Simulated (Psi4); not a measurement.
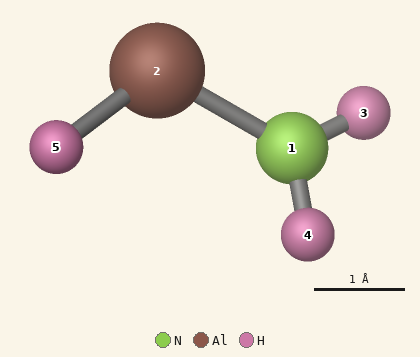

Figure 1. The input geometry (ball-and-stick view, seen at a tilt; atoms are numbered from 1 in the order of the input). Sticks mark near contacts. Bond lengths as drawn: Al–H 1.60 Å, Al–N 1.77 Å and H–N 1.01 Å.

## Excited-state calculation, with input and output: AlNH3

System: AlNH3, multiplicity 2.
Method: TDDFT (BLYP)/6-311+G*, UKS (Psi4 1.11).

The geometry comes from this level: PBE0-D4/def2-TZVP.

## Input file (alh3n.in)
```python
memory 1600 mb

molecule {
  0 2
  N     -0.116600    -0.660800     0.175100
  Al     0.836600     0.833900     0.120800
  H      0.148500    -1.505300     0.655500
  H     -1.010300    -0.782800    -0.277400
  H      0.191800     2.041400    -0.715400
}

set basis 6-311+G*
set reference uks
set save_jk true

from psi4.driver.procrouting.response.scf_response import tdscf_excitations
e, wfn = energy('blyp', return_wfn=True)
states = tdscf_excitations(wfn, states=5, tda=False)
```

Run on 1 thread of Intel Xeon (Granite Rapids), 12 GiB of memory available, shared host.

Launched with:
```bash
psi4 -n 1 alh3n.in alh3n.out
```

## Log
```
Psi4 1.11 release

   => Loading Basis Set <=

    Name: 6-311+G*
    Role: ORBITAL
    Keyword: BASIS

         ---------------------------------------------------------
                                   SCF
                              UKS Reference
                        1 Threads,   1525 MiB Core
         ---------------------------------------------------------

  ==> Geometry <==

    Molecular point group: c1
    Full point group: C1

    Geometry (in Angstrom), charge = 0, multiplicity = 2:

       Center              X                  Y                   Z               Mass
    ------------   -----------------  -----------------  -----------------  -----------------
         N           -0.577077949043    -0.956155784408     0.053045872717    14.003074004430
         AL           0.376122050957     0.538544215592    -0.001254127283    26.981538530000
         H           -0.311977949043    -1.800655784408     0.533445872717     1.007825032230
         H           -1.470777949043    -1.078155784408    -0.399454127283     1.007825032230
         H           -0.268677949043     1.746044215592    -0.837454127283     1.007825032230

  Running in c1 symmetry.

  Rotational constants: A =      5.08033  B =      0.45751  C =      0.41972 [cm^-1]
  Rotational constants: A = 152304.41913  B =  13715.89504  C =  12582.74593 [MHz]
  Nuclear repulsion =   46.235092034097001

  Charge       = 0
  Multiplicity = 2
  Electrons    = 23
  Nalpha       = 12
  Nbeta        = 11

  ==> Algorithm <==

  SCF Algorithm Type is DF.
  DIIS enabled.
  MOM disabled.
  Fractional occupation disabled.
  Guess Type is SAD.
  Energy threshold   = 1.00e-06
  Density threshold  = 1.00e-06
  Integral threshold = 1.00e-12

  ==> Primary Basis <==

  Basis Set: 6-311+G*
    Blend: 6-311+G*
    Number of shells: 33
    Number of basis functions: 61
    Number of Cartesian functions: 63
    Spherical Harmonics?: true
    Max angular momentum: 2

  ==> DFT Potential <==

   => LibXC <=

    Version 7.1.2

   => Composite Functional: BLYP <=

    BLYP GGA Exchange-Correlation Functional

    Deriv               =              1
    GGA                 =           TRUE
    Meta                =          FALSE

    Exchange Hybrid     =          FALSE
    MP2 Hybrid          =          FALSE

   => Exchange Functionals <=

    1.0000     XC_GGA_X_B88

   => Correlation Functionals <=

    1.0000     XC_GGA_C_LYP

   => LibXC Density Thresholds  <==

    XC_GGA_C_LYP:  1.00E-14
    XC_GGA_X_B88:  1.00E-15

   => Molecular Quadrature <=

    Radial Scheme          =       TREUTLER
    Pruning Scheme         =           NONE
    Nuclear Scheme         =       TREUTLER

    Blocking Scheme        =         OCTREE
    BS radius alpha        =              1
    Pruning alpha          =              1
    Radial Points          =             75
    Spherical Points       =            302
    Total Points           =         110089
    Total Blocks           =            872
    Max Points             =            256
    Max Functions          =             61
    Weights Tolerance      =       1.00E-15

   => Loading Basis Set <=

    Name: (6-311+G* AUX)
    Role: JKFIT
    Keyword: DF_BASIS_SCF

  ==> Integral Setup <==

  DFHelper Memory: AOs need 0.011 GiB; user supplied 0.951 GiB.
  SCF_SUBTYPE=INCORE selected. In-core MEM_DF algorithm will be used.
  Using in-core AOs.

  ==> MemDFJK: Density-Fitted J/K Matrices <==

    J tasked:                   Yes
    K tasked:                    No
    wK tasked:                   No
    Memory [MiB]:               973
    Algorithm:                 Core
    Schwarz Cutoff:           1E-12
    Mask sparsity (%):       0.1612
    Fitting Condition:        1E-10

   => Auxiliary Basis Set <=

  Basis Set: (6-311+G* AUX)
    Blend: HEAVY-AUG-CC-PVTZ-JKFIT
    Number of shells: 102
    Number of basis functions: 340
    Number of Cartesian functions: 416
    Spherical Harmonics?: true
    Max angular momentum: 4

  Cached 100.0% of DFT collocation blocks in 0.166 [GiB].

  Minimum eigenvalue in the overlap matrix is 1.8398316879E-03.
  Reciprocal condition number of the overlap matrix is 2.7228774429E-04.
    Using symmetric orthogonalization.

  ==> Pre-Iterations <==

  SCF Guess: Superposition of Atomic Densities via on-the-fly atomic UHF (no occupation information).

   -------------------------
    Irrep   Nso     Nmo
   -------------------------
     A         61      61
   -------------------------
    Total      61      61
   -------------------------

  ==> Iterations <==

                           Total Energy        Delta E     RMS |[F,P]|

   @DF-UKS iter SAD:  -298.45435234200761   -2.98454e+02   0.00000e+00
   @DF-UKS iter   1:  -298.41785058862303    3.65018e-02   1.88964e-02 DIIS/ADIIS
   @DF-UKS iter   2:  -295.33527008522276    3.08258e+00   3.23117e-02 DIIS/ADIIS
   @DF-UKS iter   3:  -298.91754889911954   -3.58228e+00   3.64752e-03 DIIS/ADIIS
   @DF-UKS iter   4:  -298.95786945456695   -4.03206e-02   2.00960e-03 DIIS/ADIIS
   @DF-UKS iter   5:  -298.96889659891718   -1.10271e-02   2.95703e-04 DIIS/ADIIS
   @DF-UKS iter   6:  -298.96909498907507   -1.98390e-04   6.12792e-05 DIIS
   @DF-UKS iter   7:  -298.96910172550514   -6.73643e-06   1.54221e-05 DIIS
   @DF-UKS iter   8:  -298.96910218397517   -4.58470e-07   4.02760e-06 DIIS
   @DF-UKS iter   9:  -298.96910222655617   -4.25810e-08   7.94516e-07 DIIS
  Energy and wave function converged.

  ==> Post-Iterations <==

   Electrons on quadrature grid:
      Nalpha   =   11.9999965605 ; deviation = -3.440e-06
      Nbeta    =   10.9999973304 ; deviation = -2.670e-06
      Ntotal   =   22.9999938909 ; deviation = -6.109e-06

   @Spin Contamination Metric:   1.809128954E-03
   @S^2 Expected:                7.500000000E-01
   @S^2 Observed:                7.518091290E-01
   @S   Expected:                5.000000000E-01
   @S   Observed:                5.000000000E-01

    Orbital Energies [Eh]
    ---------------------

    Alpha Occupied:

       1A    -55.405803     2A    -13.974904     3A     -3.916931
       4A     -2.529584     5A     -2.526650     6A     -2.522933
       7A     -0.750785     8A     -0.432567     9A     -0.386969
      10A     -0.293398    11A     -0.223169    12A     -0.159748

    Alpha Virtual:

      13A     -0.058020    14A     -0.022421    15A      0.016798
      16A      0.020839    17A      0.038605    18A      0.047105
      19A      0.065209    20A      0.087811    21A      0.091953
      22A      0.123141    23A      0.139829    24A      0.153714
      25A      0.190108    26A      0.201790    27A      0.207393
      28A      0.228247    29A      0.323114    30A      0.358536
      31A      0.427581    32A      0.466330    33A      0.488604
      34A      0.529681    35A      0.562829    36A      0.648203
      37A      0.656828    38A      0.727920    39A      0.737831
      40A      0.739245    41A      0.773776    42A      0.817057
      43A      0.847483    44A      1.102963    45A      1.861752
      46A      1.955249    47A      1.998724    48A      2.000359
      49A      2.373110    50A      2.394433    51A      2.508335
      52A      2.784765    53A      3.703276    54A      3.845209
      55A      3.974679    56A      4.189278    57A      7.797618
      58A      7.807472    59A      8.010419    60A     34.962622
      61A    119.531835

    Beta Occupied:

       1A    -55.403528     2A    -13.974103     3A     -3.914321
       4A     -2.527368     5A     -2.521535     6A     -2.521031
       7A     -0.749503     8A     -0.431085     9A     -0.379957
      10A     -0.280588    11A     -0.222329

    Beta Virtual:

      12A     -0.107297    13A     -0.042057    14A     -0.019170
      15A      0.019744    16A      0.027654    17A      0.041923
      18A      0.060588    19A      0.073272    20A      0.091845
      21A      0.096146    22A      0.123533    23A      0.143964
      24A      0.161197    25A      0.193794    26A      0.208836
      27A      0.217257    28A      0.244025    29A      0.335775
      30A      0.368582    31A      0.458266    32A      0.489161
      33A      0.506550    34A      0.531430    35A      0.575772
      36A      0.652112    37A      0.671115    38A      0.739761
      39A      0.750183    40A      0.759177    41A      0.774130
      42A      0.827243    43A      0.865789    44A      1.104811
      45A      1.862341    46A      1.957934    47A      2.001023
      48A      2.001626    49A      2.382670    50A      2.417110
      51A      2.510235    52A      2.787479    53A      3.703034
      54A      3.848828    55A      3.975943    56A      4.196956
      57A      7.801625    58A      7.815427    59A      8.014343
      60A     34.963625    61A    119.534755

    Final Occupation by Irrep:
              A
    DOCC [    11 ]
    SOCC [     1 ]
    NA   [    12 ]
    NB   [    11 ]

  @DF-UKS Final Energy:  -298.96910222655617

   => Energetics <=

    Nuclear Repulsion Energy =             46.2350920340970006
    One-Electron Energy =                -505.2665539526955172
    Two-Electron Energy =                 186.7394006445938146
    DFT Exchange-Correlation Energy =     -26.6770409525514687
    Empirical Dispersion Energy =           0.0000000000000000
    VV10 Nonlocal Energy =                  0.0000000000000000
    Total Energy =                       -298.9691022265561742

  UHF NO Occupations:
  HONO-2 :   10  A 1.9996924
  HONO-1 :   11  A 1.9994443
  HONO-0 :   12  A 1.0000000
  LUNO+0 :   13  A 0.0005557
  LUNO+1 :   14  A 0.0003076
  LUNO+2 :   15  A 0.0000358
  LUNO+3 :   16  A 0.0000033

Computation Completed

Properties will be evaluated at   0.000000,   0.000000,   0.000000 [a0]

Properties computed using the SCF density matrix

 Multipole Moments:

 ------------------------------------------------------------------------------------
     Multipole            Electronic (a.u.)      Nuclear  (a.u.)        Total (a.u.)
 ------------------------------------------------------------------------------------

 L = 1.  Multiply by 2.5417464519 to convert [e a0] to [Debye]
 Dipole X            :          2.1641346           -2.2703034           -0.1061688
 Dipole Y            :          1.1410180           -1.5586141           -0.4175961
 Dipole Z            :          0.7631370           -0.6584655            0.1046715
 Magnitude           :                                                    0.4434123

 ------------------------------------------------------------------------------------

	total time  =          5 seconds =       0.08 minutes

******************************************************************************************
**********                               WARNING                                **********
**********       The names of excited state variables changed between 1.5       **********
**********     and 1.6. For a quick solution, remove the symmetry specifier     **********
**********   from the variable name. For full details, see 'Notes on Psivars'   **********
**********                        in the documentation.                         **********
******************************************************************************************

         ---------------------------------------------------------
                         TDSCF excitation energies
         ---------------------------------------------------------

  ==> Options <==

     Residual threshold  : 1.0000e-04
     Initial guess       : denominators
     Reference           : UHF
     Solver type         : RPA (Hamiltonian)

  ==> Requested Excitations <==

      5 singlet states with A symmetry

  ==> Seeking the lowest 5 singlet states with A symmetry

                        Generalized Hamiltonian Solver

  ==> Options <==

    Max number of iterations        = 60
    Eigenvector tolerance           = 1.0000e-04
    Max number of expansion vectors = 1000

  => Iterations <=
                              Max[D[value]]     Max[|R|]   # vectors
  HamiltonianSolver iter   1:   1.74957e-01  6.55258e-02     20
  HamiltonianSolver iter   2:   2.71363e-03  4.03131e-02     25
  HamiltonianSolver iter   3:   6.18130e-04  2.34039e-02     35
  HamiltonianSolver iter   4:   1.44126e-04  9.07476e-03     45
  HamiltonianSolver iter   5:   1.44009e-05  3.16517e-03     55
  HamiltonianSolver iter   6:   1.16182e-06  1.18222e-03     65
  HamiltonianSolver iter   7:   1.57739e-07  4.55242e-04     69
  HamiltonianSolver iter   8:   2.05766e-08  1.52102e-04     73
  HamiltonianSolver iter   9:   2.27194e-09  8.84119e-05     75      Converged

******************************************************************************************
**********                               WARNING                                **********
**********  Length-gauge rotatory strengths are **NOT** gauge-origin invariant  **********
******************************************************************************************

                                    Excitation Energy         Total Energy        Oscillator Strength             Rotatory Strength
     #   Sym: GS->ES (Trans)        au              eV              au          au (length)    au (velocity)    au (length)    au (velocity)
    ---- -------------------- --------------- --------------- --------------- --------------- --------------- --------------- ---------------
     1        A->A (1 A)       0.10193         2.77376        -298.86717       0.0227          0.0234         -0.0000         -0.0000
     2        A->A (1 A)       0.11538         3.13961        -298.85372       0.0203          0.0215         -0.0000         -0.0000
     3        A->A (1 A)       0.13710         3.73076        -298.83200       0.0391          0.0449          0.0000          0.0000
     4        A->A (1 A)       0.15658         4.26071        -298.81252       0.0042          0.0051         -0.0000          0.0000
     5        A->A (1 A)       0.17308         4.70963        -298.79603       0.0670          0.0679          0.0000          0.0000

Contributing excitations and de-excitations
Only contributions with abs(coeff) > 1.00e-01 will be printed:

Excited State    1 (1 A):   0.10193 au   446.99 nm f = 0.0227
Alpha orbitals:
  Sums of squares: Xssq =  8.299235e-01; Yssq =  2.330222e-04; Xssq - Yssq =  8.296905e-01
     12a (a) ->  13a (a)   -0.910544 (82.909%)
Beta orbitals:
  Sums of squares: Xssq =  1.723192e-01; Yssq =  2.009647e-03; Xssq - Yssq =  1.703095e-01
     11a (b) ->  12a (b)   -0.407990 (16.646%)

Excited State    2 (1 A):   0.11538 au   394.90 nm f = 0.0203
Alpha orbitals:
  Sums of squares: Xssq =  1.692913e-01; Yssq =  1.508261e-03; Xssq - Yssq =  1.677830e-01
     12a (a) ->  13a (a)    0.405241 (16.422%)
Beta orbitals:
  Sums of squares: Xssq =  8.324318e-01; Yssq =  2.148479e-04; Xssq - Yssq =  8.322170e-01
     11a (b) ->  12a (b)   -0.911654 (83.111%)

Excited State    3 (1 A):   0.13710 au   332.33 nm f = 0.0391
Alpha orbitals:
  Sums of squares: Xssq =  9.979554e-01; Yssq =  2.995878e-04; Xssq - Yssq =  9.976558e-01
     11a (a) ->  13a (a)   -0.105562 ( 1.114%)
     12a (a) ->  14a (a)    0.992226 (98.451%)
Beta orbitals:
  Sums of squares: Xssq =  2.602669e-03; Yssq =  2.584611e-04; Xssq - Yssq =  2.344208e-03

Excited State    4 (1 A):   0.15658 au   290.99 nm f = 0.0042
Alpha orbitals:
  Sums of squares: Xssq =  6.575675e-01; Yssq =  9.923033e-04; Xssq - Yssq =  6.565752e-01
     11a (a) ->  13a (a)   -0.805259 (64.844%)
Beta orbitals:
  Sums of squares: Xssq =  3.463200e-01; Yssq =  2.895173e-03; Xssq - Yssq =  3.434248e-01
     11a (b) ->  13a (b)    0.582530 (33.934%)

Excited State    5 (1 A):   0.17308 au   263.26 nm f = 0.0670
Alpha orbitals:
  Sums of squares: Xssq =  5.350733e-01; Yssq =  2.092544e-03; Xssq - Yssq =  5.329808e-01
     12a (a) ->  15a (a)    0.651796 (42.484%)
     12a (a) ->  16a (a)   -0.248147 ( 6.158%)
     12a (a) ->  18a (a)   -0.159533 ( 2.545%)
Beta orbitals:
  Sums of squares: Xssq =  4.670647e-01; Yssq =  4.549257e-05; Xssq - Yssq =  4.670192e-01
     10a (b) ->  12a (b)   -0.681372 (46.427%)

******************************************************************************************
**********                               WARNING                                **********
**********       The names of excited state variables changed between 1.5       **********
**********     and 1.6. For a quick solution, remove the symmetry specifier     **********
**********   from the variable name. For full details, see 'Notes on Psivars'   **********
**********                        in the documentation.                         **********
******************************************************************************************

    Psi4 run time: 0:00:23.85
```

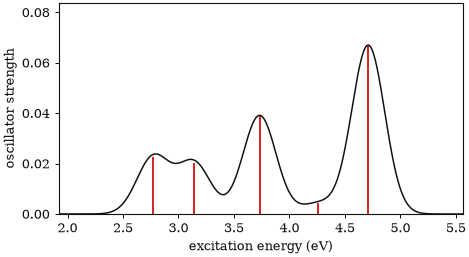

Figure 2. Computed excitations as sticks (degenerate states added up, dark ones marked on the axis), with a Gaussian envelope of 0.35 eV full width at half maximum, scaled to the tallest. Of the 5 states the lowest lies at 2.77 eV (f = 0.023); the strongest line is at 4.71 eV, or 263 nm (f = 0.067).

## Summary

```tsv
quantity	value
outcome	converged
total energy	−298.969102 hartree
basis functions	61
⟨S²⟩	0.752
dipole moment	1.13 D
lowest excitation	2.77 eV
wall time	26 s
peak memory	0.39 GiB
```
